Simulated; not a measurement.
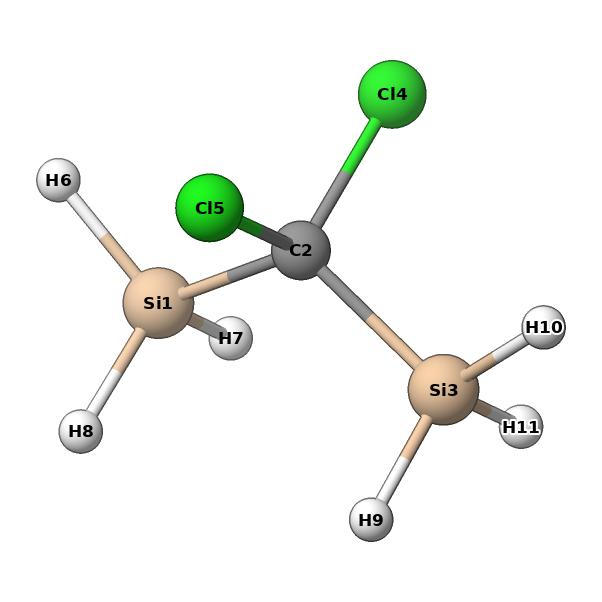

Atoms carry their numbers in the input. Computed geometry: PBE-D4/def2-SVP optimisation. No frequency run is at hand to confirm it as a minimum.

Give these bond angles: Si1–C2–Si3, Si1–C2–Cl4, Cl4–C2–Cl5, C2–Si1–H6, C2–Si1–H7.

| angle | degrees |
| --- | --- |
| Si1–C2–Si3 | 117.0 |
| Si1–C2–Cl4 | 107.3 |
| Cl4–C2–Cl5 | 110.7 |
| C2–Si1–H6 | 108.4 |
| C2–Si1–H7 | 108.5 |

The calculation behind this (11 atoms in its input) needed 8.5 s (wall time) on 4 threads of Arm Neoverse V1. The host was shared with other jobs. The program was a development build.
